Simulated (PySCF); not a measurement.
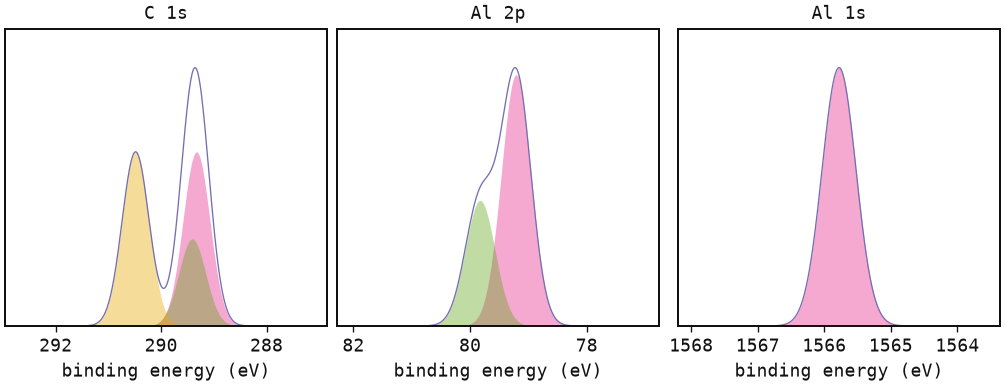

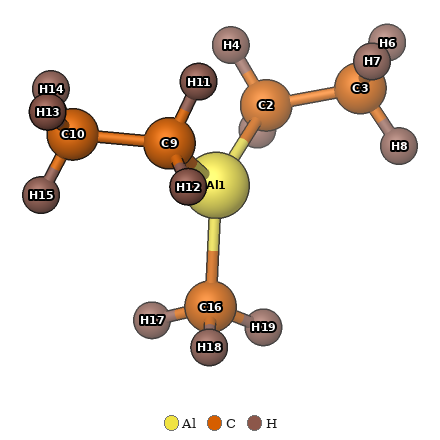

Simulated XPS of C₅H₁₃Al (AlEt2Me), SMILES C[CH2][Al]([CH3])[CH2]C, singlet. Vertical core-electron binding energies by ΔSCF (SCAN, pcX-2 on the ionised atom (unc-x2c-TZVPall on a metal), pcseg-1 elsewhere, spin-free X2C; PySCF 2.14.0, at a PBE0-D3(BJ)/def2-SVP geometry (no frequency check)), gas phase, against the vacuum level. One atom of each kind was ionised; within a panel, areas follow the number of like atoms and 2j + 1 (2p levels are split by first-order spin-orbit coupling, an approximation), each panel is scaled alone, Gaussians of 0.6 eV full width. Only the regions named are shown. Lines closer than the width merge in the curve. The order of lines from different atoms under 0.3 eV apart is within the error of the method.

Which atoms give which peak?

| level | atoms | binding energy (eV) |
| --- | --- | --- |
| C 1s | C3, C10 | 290.5 |
| C 1s | C16 | 289.4 |
| C 1s | C2, C9 | 289.3 |
| Al 2p1/2 | Al1 | 79.8 |
| Al 2p3/2 | Al1 | 79.2 |
| Al 1s | Al1 | 1565.8 |

How large is the chemical shift across the C 1s region?

1.2 eV, from C2, C9 at 289.3 eV to C3, C10 at 290.5 eV.

Note: one conformer of a flexible molecule.

The PySCF run behind this (19 atoms in its input) took 45 s (wall time) on one thread of Arm Neoverse V2, with a peak memory of 0.72 GiB. The host was shared with other jobs.
